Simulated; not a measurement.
# ScAl2As3: one candidate of a structure search, part 2 of 3

Aim: relax a trial structure of ScAl2As3 and see where it ends.

DFT PBE, scalar-relativistic, plane waves, PAW. The steps go on from the part before.

## Step 4: Full relaxation

input.yaml reads:

```yaml
crystal:
  lattice:
    - [5.67488865, 0.0, 0.0]
    - [-2.83744433, 4.91459774, 0.0]
    - [0.0, 0.0, 4.41381403]
  atoms:
    - { symbol: Sc, position: [0.0, 0.0, 0.0] }
    - { symbol: Al, position: [0.33333333, 0.66666667, 0.0] }
    - { symbol: Al, position: [0.66666667, 0.33333333, 0.0] }
    - { symbol: As, position: [0.5, 0.0, 0.5] }
    - { symbol: As, position: [0.5, 0.5, 0.5] }
    - { symbol: As, position: [0.0, 0.5, 0.5] }
basis:
  ecutwfc: 420
kpoints:
  mp_grid: { grid: [12, 12, 8] }
hamiltonian:
  xc: pbe
scf:
  occupations: { method: gaussian, width: 0.1 }
output:
  forces: true
  stress: true
  eigenvalues: true
relax:
  adjacent_minimum: "off"
  f_tol: 0.01
  max_steps: 80
  cell: { stress_tol: 0.05 }
```

Started as:

```bash
dft run input.yaml --threads 1 --pin off --max-ram 2560MiB --backend cpu --events-out ev --progress --plain --runs-dir out
```

Log:

```text
Warning: RAYON_NUM_THREADS=1 ignored (pool sized by the plan → 1); use --threads N
Engine: dft, aarch64-unknown-linux-gnu
Pseudopotentials: kind: paw
Pseudopotential: Sc, paw, valence charge 11, recommended cutoff 420 eV (normal), Sc.paw
Pseudopotential: Al, paw, valence charge 3, recommended cutoff 420 eV (normal), Al.paw
Pseudopotential: As, paw, valence charge 15, recommended cutoff 420 eV (normal), As.paw
Functional definition: PBE
  parameter kappa = 0.804
  parameter beta = 0.06672455060314922
  exchange = pbe_x(kappa = kappa, mu = beta*pi^2/3)
  correlation = pbe_c(beta = beta)
Crystal: 6 atoms, lattice volume = 123.100 Å³
Basis set: ecut = 420 eV, 2367 PW (Γ), exchange–correlation on 80×80×60 points (8 copies of the dense FFT grid, shifted against one another)
Bands: 38, of which v1, the nominal top of the filled ones, is band 31 counted from 1 (30 counted from 0)
Symmetry: 24 space group operations
Space group: P6/mmm (ITA 191), of the structure as read, at distance tolerance 5.0e-5 Å
k-points: 95 of 1152
Non-local potential: Sc, projectors of the file, l = 0: 3, l = 1: 2, l = 2: 3, l = 3: 1
Non-local potential: Al, projectors of the file, l = 0: 2, l = 1: 2, l = 2: 1
Non-local potential: As, projectors of the file, l = 0: 2, l = 1: 2, l = 2: 3, l = 3: 1
PAW form: soft (Blöchl's): semilocal exchange-correlation on the pseudo side does not see the compensation charge
PAW one-centre angular grid: Sc, 590 points (default); XC on 64 Gauss nodes
PAW one-centre angular grid: Al, 110 points (default); XC on 64 Gauss nodes
PAW one-centre angular grid: As, 590 points (default); XC on 64 Gauss nodes
Initial density: superposition of atomic densities (neutral atoms: chi_scale 0, normalization atom), corrected by the library's trained network
Initial wavefunctions: pseudopotential atomic-orbital guess
Functional: x = pbe(κ = 0.804, μ = 0.2195149727645171), c = pbe(β = 0.06672455060314922)
SCF iter   1: F=—  HF=-17778.374362 eV  |F-HF|=—  |Δ(HF+E_count)|=         —  Δρ=5.11e-3  dr2=7.00e-2  ethr=1.77e-3  ⟨swp⟩=5.9  Hψ=14002  notcnv=0
preconditioner: auto → Kerker (q_TF=auto, 2.434 Å⁻¹)  [metal: Δε(μ)=0.009 eV  Ē_g=6.654 eV  σ=0.100 eV  W_gap=0.05  n_scr=26 (ndim 8)  ℏωp=16.4 eV  f_vac=0.000  D(μ)=5.62/eV (n_scr^D=46)]
SCF iter   2: F=—  HF=-17778.369226 eV  |F-HF|=—  |Δ(HF+E_count)|=   5.14e-3  Δρ=2.59e-3  dr2=1.88e-2  ethr=1.13e-4  ⟨swp⟩=1.0  Hψ=4370  notcnv=0
SCF iter   3: F=—  HF=-17778.367382 eV  |F-HF|=—  |Δ(HF+E_count)|=   1.84e-3  Δρ=4.63e-4  dr2=4.77e-4  ethr=3.03e-5  ⟨swp⟩=1.9  Hψ=3680  notcnv=0  defer=2
SCF iter   4: F=—  HF=-17778.367362 eV  |F-HF|=—  |Δ(HF+E_count)|=   2.04e-5  Δρ=1.15e-4  dr2=2.84e-5  ethr=7.70e-7  ⟨swp⟩=3.0  Hψ=6503  notcnv=0  defer=2
SCF iter   5: F=—  HF=-17778.367372 eV  |F-HF|=—  |Δ(HF+E_count)|=   1.01e-5  Δρ=6.54e-5  dr2=1.47e-5  ethr=4.59e-8  ⟨swp⟩=2.0  Hψ=6151  notcnv=0  defer=15
SCF iter   6: F=—  HF=-17778.367371 eV  |F-HF|=—  |Δ(HF+E_count)|=   6.36e-7  Δρ=2.55e-5  dr2=1.46e-6  ethr=2.36e-8  ⟨swp⟩=2.6  Hψ=5540  notcnv=0  defer=15
SCF iter   7: F=-17778.367371 eV  HF=-17778.367371 eV  |F-HF|=3.33e-8  |Δ(HF+E_count)|=   4.01e-8  Δρ=5.37e-6  dr2=9.12e-8  ethr=1.61e-10  ⟨swp⟩=6.3  Hψ=14019  notcnv=0
SCF 1 converged in 7 iterations: F = -17778.367371 eV  dr2 = 9.12e-8
relax step   1: F+E_penalty+E_count = -17778.36737120 eV  Δ(F+E_penalty+E_count) = +0.000e0 eV  max|allowed force component| = 5.397e-17 eV/Å  Δτ_max = 0.0000 Å  P = +0.093 GPa  Ω = 123.100 Å³  (7 SCF iters, dr2 threshold 1.00e-7 eV, accepted)
Crystal: 6 atoms, lattice volume = 123.470 Å³
Initial density: handed on by an earlier stage of this run
Initial wavefunctions: those handed on with the density
iter 1 solved again at ethr=2.47e-6 eV; its pass at ethr=3.10e-3 eV (dr2=1.53e-3 eV) is discarded
SCF iter   1: F=—  HF=-17778.370670 eV  |F-HF|=—  |Δ(HF+E_count)|=         —  Δρ=6.09e-4  dr2=1.41e-3  ethr=2.47e-6  ⟨swp⟩=2.0  Hψ=16559  notcnv=0
preconditioner: auto → Kerker (q_TF=auto, 2.432 Å⁻¹)  [metal: Δε(μ)=0.004 eV  Ē_g=6.701 eV  σ=0.100 eV  W_gap=0.02  n_scr=26 (ndim 8)  ℏωp=16.4 eV  f_vac=0.000  D(μ)=4.82/eV (n_scr^D=44)]
SCF iter   2: F=—  HF=-17778.370491 eV  |F-HF|=—  |Δ(HF+E_count)|=   1.79e-4  Δρ=3.65e-4  dr2=5.36e-4  ethr=2.27e-6  ⟨swp⟩=1.0  Hψ=3612  notcnv=0
SCF iter   3: F=—  HF=-17778.370367 eV  |F-HF|=—  |Δ(HF+E_count)|=   1.24e-4  Δρ=7.39e-5  dr2=1.92e-5  ethr=8.64e-7  ⟨swp⟩=2.0  Hψ=4352  notcnv=0
SCF iter   4: F=—  HF=-17778.370386 eV  |F-HF|=—  |Δ(HF+E_count)|=   1.93e-5  Δρ=3.64e-5  dr2=4.63e-6  ethr=3.10e-8  ⟨swp⟩=2.0  Hψ=6450  notcnv=0
SCF iter   5: F=—  HF=-17778.370385 eV  |F-HF|=—  |Δ(HF+E_count)|=   1.35e-6  Δρ=1.61e-5  dr2=7.20e-7  ethr=7.47e-9  ⟨swp⟩=2.0  Hψ=6315  notcnv=0
SCF iter   6: F=-17778.370385 eV  HF=-17778.370385 eV  |F-HF|=1.29e-8  |Δ(HF+E_count)|=   1.88e-9  Δρ=4.61e-6  dr2=4.41e-8  ethr=4.03e-10  ⟨swp⟩=4.9  Hψ=12645  notcnv=0
SCF 2 converged in 6 iterations: F = -17778.370385 eV  dr2 = 4.41e-8
relax step   2: F+E_penalty+E_count = -17778.37038508 eV  Δ(F+E_penalty+E_count) = -3.014e-3 eV  max|allowed force component| = 1.203e-16 eV/Å  Δτ_max = 0.0000 Å  P = -0.140 GPa  Ω = 123.470 Å³  energy of the carried Pulay correction = -6.471e-5 eV  (6 SCF iters, dr2 threshold 2.50e-7 eV, accepted)
Crystal: 6 atoms, lattice volume = 123.379 Å³
Basis set: ecut = 420 eV, 2415 PW (Γ), exchange–correlation on 80×80×60 points (8 copies of the dense FFT grid, shifted against one another)
iter 1 solved again at ethr=2.68e-6 eV; its pass at ethr=3.10e-3 eV (dr2=1.66e-3 eV) is discarded
SCF iter   1: F=—  HF=-17778.376412 eV  |F-HF|=—  |Δ(HF+E_count)|=         —  Δρ=7.14e-4  dr2=1.47e-3  ethr=2.68e-6  ⟨swp⟩=2.1  Hψ=16947  notcnv=0
preconditioner: auto → Kerker (q_TF=auto, 2.433 Å⁻¹)  [metal: Δε(μ)=0.005 eV  Ē_g=6.718 eV  σ=0.100 eV  W_gap=0.03  n_scr=26 (ndim 8)  ℏωp=16.4 eV  f_vac=0.000  D(μ)=4.53/eV (n_scr^D=32)]
SCF iter   2: F=—  HF=-17778.376198 eV  |F-HF|=—  |Δ(HF+E_count)|=   2.14e-4  Δρ=4.32e-4  dr2=6.00e-4  ethr=2.38e-6  ⟨swp⟩=1.0  Hψ=3612  notcnv=0
SCF iter   3: F=—  HF=-17778.376080 eV  |F-HF|=—  |Δ(HF+E_count)|=   1.18e-4  Δρ=8.12e-5  dr2=2.08e-5  ethr=9.67e-7  ⟨swp⟩=2.0  Hψ=4381  notcnv=0
SCF iter   4: F=—  HF=-17778.376076 eV  |F-HF|=—  |Δ(HF+E_count)|=   3.59e-6  Δρ=3.74e-5  dr2=4.32e-6  ethr=3.36e-8  ⟨swp⟩=2.0  Hψ=6457  notcnv=0
SCF iter   5: F=—  HF=-17778.376075 eV  |F-HF|=—  |Δ(HF+E_count)|=   1.40e-6  Δρ=1.92e-5  dr2=9.68e-7  ethr=6.97e-9  ⟨swp⟩=2.0  Hψ=6275  notcnv=0
SCF iter   6: F=-17778.376075 eV  HF=-17778.376075 eV  |F-HF|=9.22e-9  |Δ(HF+E_count)|=   1.81e-8  Δρ=4.85e-6  dr2=4.46e-8  ethr=9.68e-10  ⟨swp⟩=5.0  Hψ=12866  notcnv=0
SCF 3 converged in 6 iterations: F = -17778.376075 eV  dr2 = 4.46e-8
relax step   3: F+E_penalty+E_count = -17778.37607473 eV  Δ(F+E_penalty+E_count) = -5.690e-3 eV  max|allowed force component| = 8.327e-17 eV/Å  Δτ_max = 0.0000 Å  P = -0.135 GPa  Ω = 123.379 Å³  energy of the carried Pulay correction = -3.619e-5 eV  (6 SCF iters, dr2 threshold 6.00e-7 eV, accepted)
[... 13 lines left out ...]
relax step   4: F+E_penalty+E_count = -17778.36702702 eV  Δ(F+E_penalty+E_count) = +9.048e-3 eV  max|allowed force component| = 3.701e-17 eV/Å  Δτ_max = 0.0000 Å  P = +0.709 GPa  Ω = 122.063 Å³  energy of the carried Pulay correction = +2.886e-4 eV  (7 SCF iters, dr2 threshold 6.00e-7 eV, rejected (line search))
[... 14 lines left out ...]
relax step   5: F+E_penalty+E_count = -17778.38156344 eV  Δ(F+E_penalty+E_count) = -5.489e-3 eV  max|allowed force component| = 1.850e-17 eV/Å  Δτ_max = 0.0000 Å  P = -0.486 GPa  Ω = 124.022 Å³  energy of the carried Pulay correction = -1.274e-4 eV  (9 SCF iters, accepted)
[... 11 lines left out ...]
relax step   6: F+E_penalty+E_count = -17778.38269894 eV  Δ(F+E_penalty+E_count) = -1.136e-3 eV  max|allowed force component| = 9.869e-17 eV/Å  Δτ_max = 0.0000 Å  P = +0.414 GPa  Ω = 122.291 Å³  energy of the carried Pulay correction = +2.065e-4 eV  (6 SCF iters, dr2 threshold 6.00e-7 eV, accepted)
[... 14 lines left out ...]
relax step   7: F+E_penalty+E_count = -17778.38360648 eV  Δ(F+E_penalty+E_count) = -9.075e-4 eV  max|allowed force component| = 7.401e-17 eV/Å  Δτ_max = 0.0000 Å  P = -0.008 GPa  Ω = 123.076 Å³  energy of the carried Pulay correction = +4.980e-5 eV  (6 SCF iters, dr2 threshold 6.00e-7 eV, accepted)
Initial wavefunctions: pseudopotential atomic-orbital guess (no wavefunctions were taken with the density)
iter 1 solved again at ethr=1.98e-7 eV; its pass at ethr=3.10e-3 eV (dr2=1.23e-4 eV) is discarded
SCF iter   1: F=—  HF=-17778.383658 eV  |F-HF|=—  |Δ(HF+E_count)|=         —  Δρ=2.92e-5  dr2=9.61e-8  ethr=1.98e-7  ⟨swp⟩=2.8  Hψ=21767  notcnv=0
preconditioner: auto → Kerker (q_TF=auto, 2.434 Å⁻¹)  [metal: Δε(μ)=0.018 eV  Ē_g=6.724 eV  σ=0.100 eV  W_gap=0.10  n_scr=26 (ndim 8)  ℏωp=16.4 eV  f_vac=0.000  D(μ)=4.20/eV (n_scr^D=26)]
SCF iter   2: F=—  HF=-17778.383707 eV  |F-HF|=—  |Δ(HF+E_count)|=   4.86e-5  Δρ=1.51e-5  dr2=2.52e-8  ethr=1.55e-10  ⟨swp⟩=2.0  Hψ=5159  notcnv=0
SCF iter   3: F=—  HF=-17778.383707 eV  |F-HF|=—  |Δ(HF+E_count)|=   5.05e-7  Δρ=1.13e-6  dr2=5.25e-10  ethr=4.07e-11  ⟨swp⟩=2.0  Hψ=6537  notcnv=0
SCF iter   4: F=—  HF=-17778.383707 eV  |F-HF|=—  |Δ(HF+E_count)|=   1.48e-9  Δρ=2.02e-7  dr2=7.48e-11  ethr=1.00e-12  ⟨swp⟩=2.3  Hψ=4974  notcnv=0
iter 5 did not close the SCF: its close was put off for the readings that it lacked (scf_convergence_deferred on its scf_iter line)
SCF iter   5: F=-17778.383707 eV  HF=-17778.383707 eV  |F-HF|=1.09e-11  |Δ(HF+E_count)|=    0.00e0  Δρ=5.61e-8  dr2=1.19e-11  ethr=1.00e-12  ⟨swp⟩=1.0  Hψ=3610  notcnv=0
iter 6 did not close the SCF: its close was put off for the readings that it lacked (scf_convergence_deferred on its scf_iter line)
SCF iter   6: F=-17778.383707 eV  HF=-17778.383707 eV  |F-HF|=3.64e-12  |Δ(HF+E_count)|=  3.64e-12  Δρ=2.87e-8  dr2=2.46e-12  ethr=1.00e-12  ⟨swp⟩=1.0  Hψ=3610  notcnv=0
iter 7 did not close the SCF: its close was put off for the readings that it lacked (scf_convergence_deferred on its scf_iter line)
SCF iter   7: F=-17778.383707 eV  HF=-17778.383707 eV  |F-HF|=3.64e-12  |Δ(HF+E_count)|=  3.64e-12  Δρ=1.30e-8  dr2=3.14e-13  ethr=1.00e-12  ⟨swp⟩=1.0  Hψ=3610  notcnv=0
iter 8 did not close the SCF: its close was put off for the readings that it lacked (scf_convergence_deferred on its scf_iter line)
SCF iter   8: F=-17778.383707 eV  HF=-17778.383707 eV  |F-HF|=0.00e0  |Δ(HF+E_count)|=  7.28e-12  Δρ=2.78e-9  dr2=1.11e-14  ethr=1.00e-12  ⟨swp⟩=1.0  Hψ=3610  notcnv=0
SCF iter   9: F=-17778.383707 eV  HF=-17778.383707 eV  |F-HF|=3.64e-12  |Δ(HF+E_count)|=  7.28e-12  Δρ=7.60e-10  dr2=8.65e-16  ethr=1.00e-12  ⟨swp⟩=1.0  Hψ=7601  notcnv=0
SCF 8 converged in 9 iterations: F = -17778.383707 eV  dr2 = 8.65e-16
relax step   8: F+E_penalty+E_count = -17778.38370728 eV  Δ(F+E_penalty+E_count) = -1.008e-4 eV  max|allowed force component| = 7.401e-17 eV/Å  Δτ_max = 0.0000 Å  P = -0.006 GPa  Ω = 123.076 Å³  stress off target by 2.82e-2 GPa  SCF on the basis re-selected at this cell (its energy is not comparable with the rows above)  (9 SCF iters)
basis re-selected at this cell: Δ(F+E_penalty+E_count) = -1.008e-4 eV, ΔP = +0.001 GPa vs the last step (what re-selecting the basis moved, of the pressure what is left beyond the Pulay correction that the steps carried, after the strain that the cell walked since its last selection, with what the two solves' SCF thresholds leave and, on support functions, any second-order correction that the steps lacked; it is no measure of the basis error at this ecutwfc). This SCF's stress stands 2.82e-2 GPa from its target on what of the cell is left free (relax.cell.stress_tol is 5.00e-2 GPa) and its largest allowed force component is 7.40e-17 eV/Å (relax.f_tol is 1.00e-2 eV/Å): within both
SCF converged after 9 iterations
Free energy (F): -17778.383707 eV
Harris-Foulkes:  -17778.383707 eV  (|F-HF|=3.64e-12)
Internal energy: -17778.362699 eV  (E = F + TS)
E sigma→0 (E₀):  -17778.373203 eV
Entropy (-TS):   -0.021008 eV (-3.501 meV/atom)
Fermi energy:    9.951285 eV
--- Per-component energies (eV) ---
  E_band       = -874.659836
  E_kinetic    = 611.996468
  E_local      = -6708.906802  (includes V_loc(G=0)·N_el)
  E_nonlocal   = -1908.006844
  E_hartree    = 3489.084170
  E_xc         = -421.541915
  E_vxc        = -424.756833  (∫ρ·V_xc dr)
  E_paw        = -7392.976750  (= ΣΔE_a)
  E_vpaw       = 576.845803  (= ΣTr[D̂ρ^β])
  E_aug_tail   = 0.000031  (compensation charges beyond the density's cutoff)
  E_ewald      = -5448.011056
  E_smearing   = -0.021008  (= −TS)
  E_closure    = 0.000000  (closes the sum)
  Σ components = -17778.383707   (vs F -17778.383707, Δ=0.00e0)
--- Forces (eV/Å), atoms counted from 1 ---
  atom   1  Sc     0.00000000    -0.00000000     0.00000000
  atom   2  Al     0.00000000     0.00000000     0.00000000
  atom   3  Al     0.00000000    -0.00000000    -0.00000000
  atom   4  As     0.00000000    -0.00000000     0.00000000
  atom   5  As     0.00000000     0.00000000     0.00000000
  atom   6  As    -0.00000000     0.00000000     0.00000000
  max |Σ_I F_I| component: 9.25e-18 eV/Å
--- Stress (GPa, compression-positive) ---
        0.004525      -0.000000       0.000000
       -0.000000       0.004525       0.000000
        0.000000       0.000000      -0.028217
  P = ⅓ Tr σ = -0.0064 GPa (-0.064 kbar)
--- Band table (eV; the first three rows and the last of 95) ---
  k-point 0: bands = ["-40.7386", "-26.2266", "-26.2149", "-26.2149", "-26.1920", "-26.1788", "-26.1788", "-26.1732", "-26.1732", "-26.1575", "-26.1515", "-26.1431", "-26.1431", "-26.1365", "-26.1362", "-26.1362", "-19.4213", "-19.2951", "-19.2951", "-4.1494", "-0.2431", "-0.2431", "2.0743", "5.0012", "5.2718", "5.2718", "6.3180", "8.7952", "8.7952", "9.0868", "9.9048", "9.9048", "10.7302", "10.7302", "11.0441", "11.5574", "11.8795", "12.8047"]
  k-point 1: bands = ["-40.7386", "-26.2266", "-26.2149", "-26.2149", "-26.1921", "-26.1788", "-26.1788", "-26.1732", "-26.1732", "-26.1575", "-26.1514", "-26.1431", "-26.1431", "-26.1365", "-26.1361", "-26.1361", "-19.4227", "-19.2949", "-19.2949", "-4.0802", "-0.1891", "-0.1891", "2.1602", "3.8554", "5.3265", "5.3265", "7.7042", "7.8544", "7.8544", "9.2499", "9.5740", "10.6410", "10.6410", "10.6805", "10.6805", "11.9276", "12.8416", "13.0752"]
  k-point 2: bands = ["-40.7384", "-26.2265", "-26.2149", "-26.2149", "-26.1922", "-26.1788", "-26.1788", "-26.1732", "-26.1732", "-26.1575", "-26.1511", "-26.1431", "-26.1431", "-26.1365", "-26.1359", "-26.1359", "-19.4263", "-19.2946", "-19.2946", "-3.8974", "-0.0492", "-0.0492", "2.3926", "2.5471", "5.4690", "5.4690", "6.7126", "6.7126", "8.1736", "9.5722", "9.8194", "10.3991", "10.3991", "11.2643", "11.2643", "12.1279", "12.2191", "12.2191"]
  k-point 94: bands = ["-40.7382", "-26.2075", "-26.2065", "-26.2065", "-26.1834", "-26.1825", "-26.1825", "-26.1816", "-26.1816", "-26.1722", "-26.1443", "-26.1440", "-26.1440", "-26.1402", "-26.1402", "-26.1384", "-19.4312", "-19.2944", "-19.2944", "-2.3601", "-2.3601", "-0.1420", "2.6944", "2.6944", "5.1067", "6.1722", "6.1722", "6.9177", "9.5686", "9.5686", "9.9113", "9.9113", "10.3782", "10.8475", "11.4812", "11.4812", "11.5956", "11.9108"]
--- Relaxed structure (7 steps of the walk, 6 accepted, 1 SCFs on fresh bases) ---
  F+E_penalty+E_count = -17778.38370728 eV   max|allowed force component| = 7.401e-17 eV/Å   (the final SCF, on the basis selected at the relaxed cell)
  cell:  # Å, volume = 123.0761 Å³
    - [5.7619019292524, 2.931014103881321e-9, 0.0]
    - [-2.8809509671645324, 4.989953443381639, 0.0]
    - [0.0, 0.0, 4.280667473432287]
  atoms:
    - { symbol: Sc, position: [3.405376026835904e-36, -1.3035435069649014e-34, 0.0] }
    - { symbol: Al, position: [0.3333333333333332, 0.6666666666666664, 0.0] }
    - { symbol: Al, position: [0.6666666666666665, 0.33333333333333326, 0.0] }
    - { symbol: As, position: [0.5, -5.169878828456423e-26, 0.49999999999999994] }
    - { symbol: As, position: [0.4999999999999999, 0.4999999999999999, 0.49999999999999994] }
    - { symbol: As, position: [-5.551115123125783e-17, 0.4999999999999999, 0.49999999999999994] }
```

It took 3.6 min on 1 thread of Arm Neoverse V2, shared host; peak memory 0.61 GiB.

The steps of the relaxation:

```
step  E - E(step 1) (eV/cell)  largest force component (eV/Å)  pressure (GPa)  volume (Å³)
   1                   0.0000                          0.0000            0.09       123.10
   2                  -0.0030                          0.0000           -0.14       123.47
   3                  -0.0087                          0.0000           -0.14       123.38
   4                   0.0003                          0.0000            0.71       122.06
   5                  -0.0142                          0.0000           -0.49       124.02
   6                  -0.0153                          0.0000            0.41       122.29
   7                  -0.0162                          0.0000           -0.01       123.08
   8                  -0.0163                          0.0000           -0.01       123.08
```

Step 1 is the start. Step 8 repeats the geometry before it on a plane-wave basis chosen anew for that cell, so its energy need not be comparable with the rows above. Step 4 was tried and not accepted.

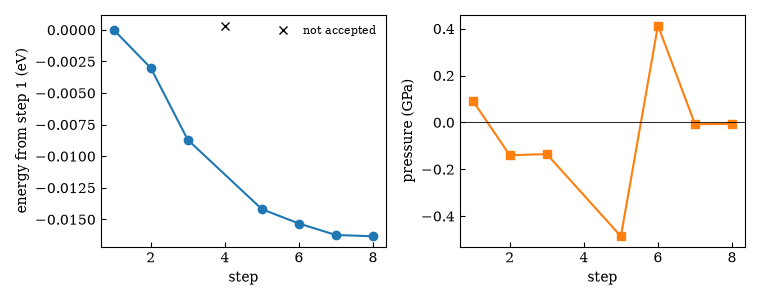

Energy and pressure along the relaxation.

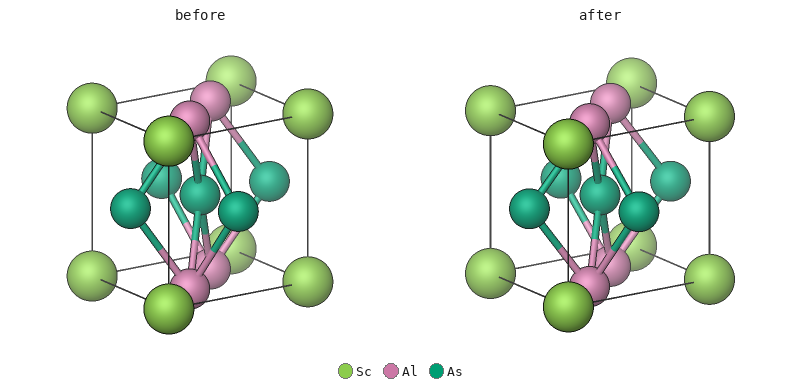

Before and after, at one scale.

|  | before | after | change |
| --- | --- | --- | --- |
| a (Å) | 5.675 | 5.762 | +1.5 % |
| b (Å) | 5.675 | 5.762 | +1.5 % |
| c (Å) | 4.414 | 4.281 | -3.0 % |
| volume (Å³/atom) | 20.52 | 20.51 | 0.0 % |
| shortest distance (Å) | 2.748 | 2.711 | -1.4 % |
| space group (0.01 Å) | P6/mmm | P6/mmm | same |

The run keeps the 24 symmetry operations of the start, so it could not have lowered the symmetry.

(Continued in part 3 of 3.)
